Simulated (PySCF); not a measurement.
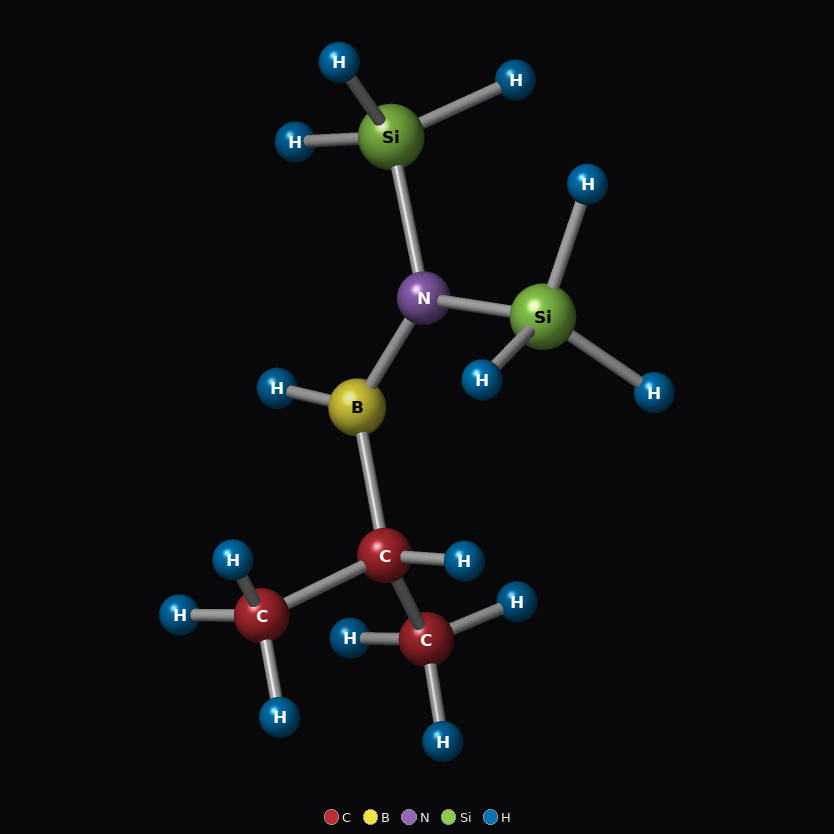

The geometry was computed by an optimisation with GFN2-xTB. No frequency run is at hand to confirm it as a minimum. Level of theory: PBE0/pcSseg-1, gas phase (PySCF 2.14.0).

Estimate the dipole moment.

0.72 D.

Give the LUMO energy (Kohn–Sham orbital) at this level.

−0.06 eV.

Estimate the HOMO energy (Kohn–Sham orbital).

−7.94 eV.

The geometry is semi-empirical. Around B, Si such bond lengths and angles can be off by a tenth of an ångström or more and by several degrees, and values that hang on the shape move with them.

The PBE0/pcSseg-1 NMR shielding run behind this (21 atoms in its input) needed 63 s on one thread of Arm Neoverse N1, with a peak memory of 0.93 GiB. The host was shared, so the time is rough.
